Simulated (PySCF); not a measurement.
**Run report: SiNH$_{3}$O, geometry relaxation**

- system: SiNH$_{3}$O
- method: PBE0-D3(BJ)/def2-SVP geometry optimisation, gas phase (PySCF 2.14.0)

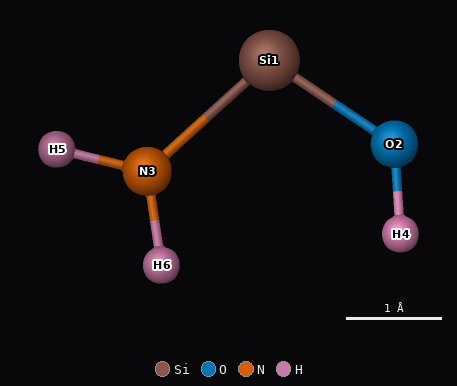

Fig. 1: The structure as given in the input (ball-and-stick view, seen on its broad side; atoms are numbered from 1 in the order of the input). Bond lengths as drawn: H–N 0.99 to 1.01 Å, H–O 0.95 Å, N–Si 1.74 Å and O–Si 1.59 Å.

The input:
```
{"job": {"xc": "PBE0", "basis": "def2-SVP", "d3": "d3bj", "grid": 2, "kind": "geom", "shake": 0.01}, "charge": 0, "multiplicity": 1}
Si     0.402455     1.090852     0.312616
O      1.665484     0.178896    -0.028833
N     -0.956407     0.041334     0.048323
H      1.671462    -0.734722    -0.300253
H     -1.896475     0.313359     0.174500
H     -0.865479    -0.921725    -0.229443
```

The first line tells a small driver script what to run in PySCF; the rest is the geometry in Å.

Hardware: 1 CPU thread, shared host.

Launched with:
```bash
OMP_NUM_THREADS=1 python <driver script> task.json out
```

Output:
```
step   0  E = -420.85020669  max force = 0.043562
step   1  E = -420.85507908  max force = 0.004087
step   2  E = -420.85520452  max force = 0.001122
step   3  E = -420.85523359  max force = 0.000698
step   4  E = -420.85523957  max force = 0.000474
step   5  E = -420.85524285  max force = 0.000185
optimisation converged
```

Trajectory as extended XYZ (Å, eV, eV/Å), 6 frames, from step=0 to step=5:
```
6
Properties=species:S:1:pos:R:3:forces:R:3 step=0 energy=-11451.91743
Si    0.4025    1.0909    0.3126   -2.2401   1.7245   0.6100
O     1.6655    0.1789   -0.0288    1.9679  -1.0559  -0.4079
N    -0.9564    0.0413    0.0483    1.7014  -0.0327  -0.0698
H     1.6715   -0.7347   -0.3003   -0.0110  -0.5353  -0.1669
H    -1.8965    0.3134    0.1745   -1.2841   0.4211   0.1943
H    -0.8655   -0.9217   -0.2294   -0.1341  -0.5217  -0.1597
6
Properties=species:S:1:pos:R:3:forces:R:3 step=1 energy=-11452.05002
Si    0.3691    1.1294    0.3321   -0.0223  -0.1879  -0.0280
O     1.6903    0.1715   -0.0331    0.2102   0.1884   0.0188
N    -0.9130   -0.0055    0.0939   -0.1483   0.0906  -0.0073
H     1.6032   -0.7492   -0.2970   -0.0637  -0.0798  -0.0124
H    -1.8814    0.2725    0.2269    0.0262  -0.0360  -0.0027
H    -0.8456   -0.9699   -0.2243   -0.0020   0.0246   0.0317
6
Properties=species:S:1:pos:R:3:forces:R:3 step=2 energy=-11452.05343
Si    0.3706    1.1118    0.3304   -0.0560   0.0445   0.0262
O     1.7124    0.1818   -0.0365   -0.0096   0.0165  -0.0015
N    -0.9286   -0.0052    0.0922    0.0577  -0.0309  -0.0395
H     1.6326   -0.7416   -0.2989   -0.0192  -0.0367  -0.0093
H    -1.8953    0.2738    0.2292    0.0282   0.0329   0.0180
H    -0.8692   -0.9721   -0.2179   -0.0011  -0.0264   0.0061
6
Properties=species:S:1:pos:R:3:forces:R:3 step=3 energy=-11452.05422
Si    0.3668    1.1137    0.3319   -0.0221   0.0055   0.0072
O     1.7089    0.1852   -0.0376    0.0231  -0.0045  -0.0057
N    -0.9244   -0.0100    0.0893    0.0359   0.0075  -0.0177
H     1.6257   -0.7387   -0.2998   -0.0150   0.0042   0.0005
H    -1.8878    0.2768    0.2317   -0.0066  -0.0132   0.0051
H    -0.8667   -0.9784   -0.2171   -0.0152   0.0004   0.0106
6
Properties=species:S:1:pos:R:3:forces:R:3 step=4 energy=-11452.05438
Si    0.3656    1.1155    0.3323   -0.0108   0.0018   0.0025
O     1.7081    0.1881   -0.0390    0.0244  -0.0053  -0.0052
N    -0.9221   -0.0109    0.0875    0.0071   0.0061  -0.0067
H     1.6207   -0.7354   -0.3016   -0.0084   0.0084   0.0007
H    -1.8860    0.2720    0.2342   -0.0071  -0.0079   0.0035
H    -0.8637   -0.9805   -0.2149   -0.0053  -0.0032   0.0052
6
Properties=species:S:1:pos:R:3:forces:R:3 step=5 energy=-11452.05447
Si    0.3630    1.1170    0.3323   -0.0002   0.0025  -0.0016
O     1.7087    0.1942   -0.0418    0.0064  -0.0032  -0.0024
N    -0.9206   -0.0136    0.0859   -0.0095  -0.0010   0.0041
H     1.6175   -0.7285   -0.3058    0.0018   0.0052  -0.0012
H    -1.8850    0.2645    0.2387   -0.0020  -0.0026   0.0007
H    -0.8609   -0.9849   -0.2109    0.0035  -0.0009   0.0003
```

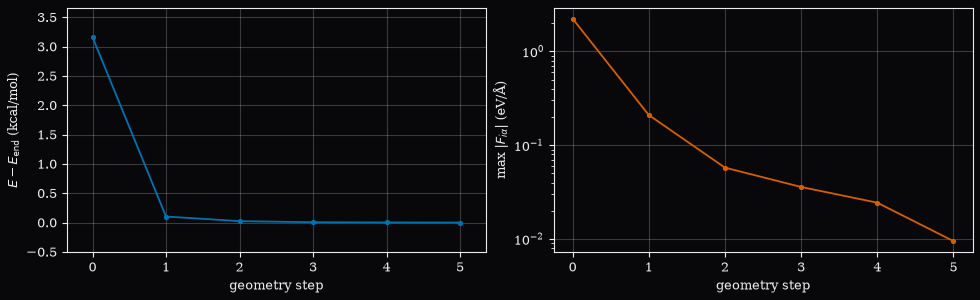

Fig. 2: Progress of the relaxation, step by step (steps are counted from 0).

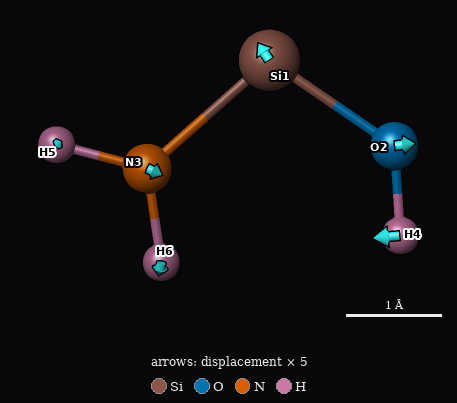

Fig. 3: The starting structure with the displacements as teal arrows, magnified 5 times (ball-and-stick view, seen at a tilt). The two geometries are laid on each other by the best rigid fit. H4 moves most after the best rigid fit: 0.062 Å. By element the largest moves are H 0.062 Å, O 0.048 Å, Si 0.047 Å, N 0.039 Å. Among the contacts that change: Si1–O2 1.595 → 1.674 Å, N3–H5 0.987 → 1.015 Å, O2–H4 0.953 → 0.964 Å, N3–H6 1.006 → 1.017 Å. Among the angles that change: Si1–O2–H4 127.9° → 120.8°, Si1–N3–H6 123.3° → 128.5°, Si1–N3–H5 124.0° → 120.3°. The energy falls by 3.16 kcal/mol in 5 geometry steps. The largest force component goes from 2.2 to 0.0095 eV/Å. (Atoms are counted from 1 in the order of the input.)

Results in brief:

```csv
quantity,value
outcome,converged
total energy,−420.855243 hartree
dipole moment,3.36 D
point group,Cs
wall time,14 s
peak memory,0.33 GiB
```

Hardware used: one thread of Arm Neoverse N1. The machine was shared with other jobs.
